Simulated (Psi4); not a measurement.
# U-wB97X-V/cc-pVDZ run of BSiH3ClO (SMILES [SiH3]O[B]Cl)

What is the vertical ionisation energy of BSiH3ClO at U-wB97X-V/cc-pVDZ? 

The calculation is run with Psi4 1.11.

2 further runs of the same task are left out: 2 set aside as unsound or not needed.

## Step 1: Starting point

The species is BSiH3ClO (7 atoms), meant as a doublet with charge 0. As SMILES, `[SiH3]O[B]Cl`. Geometry: relaxed at PBE0-D4/def2-TZVP. This is one conformer, not always the lowest.

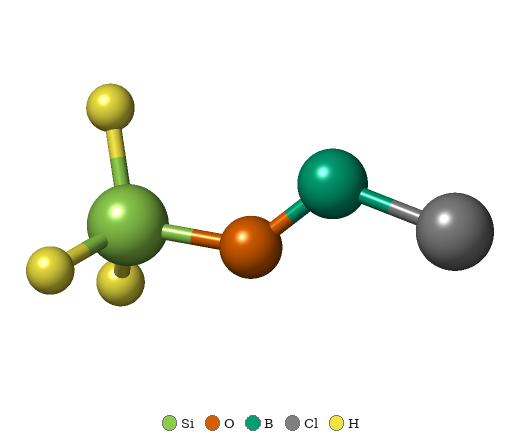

Viewed from a chosen angle; silicon green, oxygen orange, boron teal, chlorine grey, hydrogen yellow.

## Step 2: A single-point energy at U-wB97X-V/cc-pVDZ

The input, bclh3osi.xyz:

```xyz
7
BClH3OSi
Si    -0.573000     0.775400     0.374800
O      0.044900    -0.648400    -0.233600
B      1.256200    -1.042100    -0.596600
Cl     1.605000    -2.636800    -1.219100
H     -1.201300     0.456800     1.676100
H      0.515600     1.766600     0.541200
H     -1.586300     1.260400    -0.588400
```

The input, run.py:

```python
import numpy as np
from ase.calculators.psi4 import Psi4
from ase.io import read

atoms = read('bclh3osi.xyz')
calc = Psi4(atoms=atoms, method='wb97x-v', basis='cc-pVDZ', memory='2200MB', num_threads=1, charge=0, multiplicity=2, label='calc', reference='uks')
calc.psi4.set_options({'puream': True, 'e_convergence': 1e-09, 'd_convergence': 1e-08, 'scf_type': 'pk', 'dft_radial_points': 99, 'dft_spherical_points': 590, 'maxiter': 100})
atoms.calc = calc

print(f'energy: {atoms.get_potential_energy():.6f} eV')
```

Launch:

```bash
python run.py
```

calc.dat:

```text
[...]
  Running in c1 symmetry.
[...]
  Nuclear repulsion =  174.532067006571907
[...]
  Multiplicity = 2
[...]
  Nalpha       = 24
  Nbeta        = 23
[...]
    Number of basis functions: 79
[...]
   @UKS iter   1:  -851.36364769399734   -5.67096e-01   6.38516e-03 ADIIS/DIIS
[...]
   @UKS iter  13:  -851.46698908494670   -1.25056e-12   3.95242e-09 DIIS
[...]
   @S^2 Observed:                7.518915002E-01
[...]
    Orbital Energies [Eh]
    ---------------------
    Alpha Occupied:
       1A   -101.529603     2A    -66.204978     3A    -19.270523
       4A     -9.560065     5A     -7.313505     6A     -7.307117
       7A     -7.305978     8A     -6.949095     9A     -5.442895
      10A     -3.795615    11A     -3.791431    12A     -3.791386
      13A     -1.185997    14A     -0.969649    15A     -0.739692
      16A     -0.618352    17A     -0.568853    18A     -0.549464
      19A     -0.545051    20A     -0.463648    21A     -0.461341
      22A     -0.435996    23A     -0.430904    24A     -0.298269
    Alpha Virtual:
      25A      0.071154    26A      0.089247    27A      0.141943
[...]
  @UKS Final Energy:  -851.46698908494670
   => Energetics <=
    Nuclear Repulsion Energy =            174.5320670065719071
    One-Electron Energy =               -1521.7500225005915127
    Two-Electron Energy =                 542.1467011174532900
    DFT Exchange-Correlation Energy =     -46.5888854370768186
    Empirical Dispersion Energy =           0.0000000000000000
    VV10 Nonlocal Energy =                  0.1931507286964307
    Total Energy =                       -851.4669890849467038
[...]
 Multipole Moments:
 ------------------------------------------------------------------------------------
     Multipole            Electronic (a.u.)      Nuclear  (a.u.)        Total (a.u.)
 ------------------------------------------------------------------------------------
 L = 1.  Multiply by 2.5417464519 to convert [e a0] to [Debye]
 Dipole X            :          4.8773415           -5.3556156           -0.4782741
 Dipole Y            :         -6.9419495            7.6142246            0.6722750
 Dipole Z            :         -3.3223256            3.6447657            0.3224401
 Magnitude           :                                                    0.8858146
[...]
```

On the terminal:

```text
energy: -23169.596927 eV
```

Run time: 3.4 min. Hardware: 1 thread of Intel Xeon Platinum 8259CL at 2.50GHz (Skylake/Cascade Lake), shared host; peak memory 1.2 GiB.

## Step 3: The singlet cation, same level

bclh3osi.xyz is that of step 2.

The input, bclh3osi.py:

```python
import psi4

psi4.set_memory(2200000000)
psi4.set_num_threads(1)
psi4.core.set_output_file('bclh3osi.out', False)

with open('bclh3osi.xyz') as f:
    atoms = ''.join(f.readlines()[2:])
geom = psi4.geometry('1 1\n' + atoms + 'symmetry c1')

psi4.set_options({
    'basis': 'cc-pVDZ',
    'puream': True,
    'e_convergence': 1e-09,
    'd_convergence': 1e-08,
    'scf_type': 'pk',
    'dft_radial_points': 99,
    'dft_spherical_points': 590,
})

e = psi4.energy("wb97x-v", molecule=geom)
print('E =', round(e, 9))
for k, v in sorted(psi4.core.scalar_variables().items()):
    print(f'{k:45s} {v:18.10f}')
```

Launch:

```bash
python bclh3osi.py
```

bclh3osi.out:

```text
[...]
  Running in c1 symmetry.
[...]
  Nuclear repulsion =  174.532067006571907
[...]
  Multiplicity = 1
[...]
  Nalpha       = 23
  Nbeta        = 23
[...]
    Number of basis functions: 79
[...]
   @RKS iter   1:  -851.03454389624312   -2.37992e-01   6.47009e-03 DIIS/ADIIS
[...]
   @RKS iter  12:  -851.16447191562895   -1.90994e-11   7.88110e-09 DIIS
[...]
    Orbital Energies [Eh]
    ---------------------
    Doubly Occupied:
       1A   -101.805231     2A    -66.376929     3A    -19.542600
       4A     -9.832021     5A     -7.587515     6A     -7.577718
       7A     -7.577112     8A     -7.291489     9A     -5.617328
      10A     -3.971655    11A     -3.964777    12A     -3.964341
      13A     -1.445186    14A     -1.226438    15A     -0.974717
      16A     -0.824287    17A     -0.816646    18A     -0.794438
      19A     -0.765519    20A     -0.688512    21A     -0.680162
      22A     -0.629888    23A     -0.619836
[...]
  @RKS Final Energy:  -851.16447191562895
   => Energetics <=
    Nuclear Repulsion Energy =            174.5320670065719071
    One-Electron Energy =               -1510.7550159762306521
    Two-Electron Energy =                 531.2818625530317149
    DFT Exchange-Correlation Energy =     -46.4140348693518234
    Empirical Dispersion Energy =           0.0000000000000000
    VV10 Nonlocal Energy =                  0.1906493703498982
    Total Energy =                       -851.1644719156289511
[...]
 Multipole Moments:
 ------------------------------------------------------------------------------------
     Multipole            Electronic (a.u.)      Nuclear  (a.u.)        Total (a.u.)
 ------------------------------------------------------------------------------------
 L = 1.  Multiply by 2.5417464519 to convert [e a0] to [Debye]
 Dipole X            :          5.9837154           -5.3556156            0.6280998
 Dipole Y            :         -7.0365101            7.6142246            0.5777144
 Dipole Z            :         -3.5598191            3.6447657            0.0849465
 Magnitude           :                                                    0.8576008
[...]
```

The script printed:

```text
E = -851.164471916
CURRENT ENERGY                                   -851.1644719156
CURRENT REFERENCE ENERGY                         -851.1644719156
DD SOLVATION ENERGY                                 0.0000000000
DFT FUNCTIONAL TOTAL ENERGY                      -851.1644719156
DFT TOTAL ENERGY                                 -851.1644719156
DFT VV10 ENERGY                                     0.1906493703
DFT XC ENERGY                                     -46.4140348694
GRID ELECTRONS ALPHA                               22.9999995377
GRID ELECTRONS BETA                                22.9999995377
GRID ELECTRONS TOTAL                               45.9999990754
NUCLEAR REPULSION ENERGY                          174.5320670066
ONE-ELECTRON ENERGY                             -1510.7550159762
PCM POLARIZATION ENERGY                             0.0000000000
PE ENERGY                                           0.0000000000
SCF ITERATION ENERGY                             -851.1644719156
SCF ITERATIONS                                     12.0000000000
SCF TOTAL ENERGY                                 -851.1644719156
TWO-ELECTRON ENERGY                               531.2818625530
XC GRID RADIAL POINTS                              99.0000000000
XC GRID SPHERICAL POINTS                          590.0000000000
XC GRID TOTAL POINTS                           386020.0000000000
```

Wall time 2.9 min (1 thread of Intel Xeon Platinum 8259CL at 2.50GHz (Skylake/Cascade Lake), shared host); peak memory 1.2 GiB.

## Step 4: Outcome

Level: U-wB97X-V/cc-pVDZ.

| quantity | value |
| --- | --- |
| doublet BSiH3ClO: total energy | -851.46699 Eh |
| doublet BSiH3ClO: dipole moment | 2.25 D |
| doublet BSiH3ClO: HOMO energy (highest over α and β) | -8.12 eV |
| doublet BSiH3ClO: LUMO energy (lowest over α and β) | 0.35 eV |
| doublet BSiH3ClO: ⟨S²⟩ | 0.752 |
| singlet cation: total energy | -851.16447 Eh |
| singlet cation: HOMO energy | -16.87 eV |
| singlet cation: LUMO energy | -8.20 eV |
| singlet cation: HOMO–LUMO gap | 8.67 eV |
| vertical ionisation energy (to the singlet cation) | 8.232 eV |

In words: The vertical ionisation energy comes to 8.23 eV (190 kcal/mol). Only the singlet of the ionised species was computed; a triplet could lie lower.
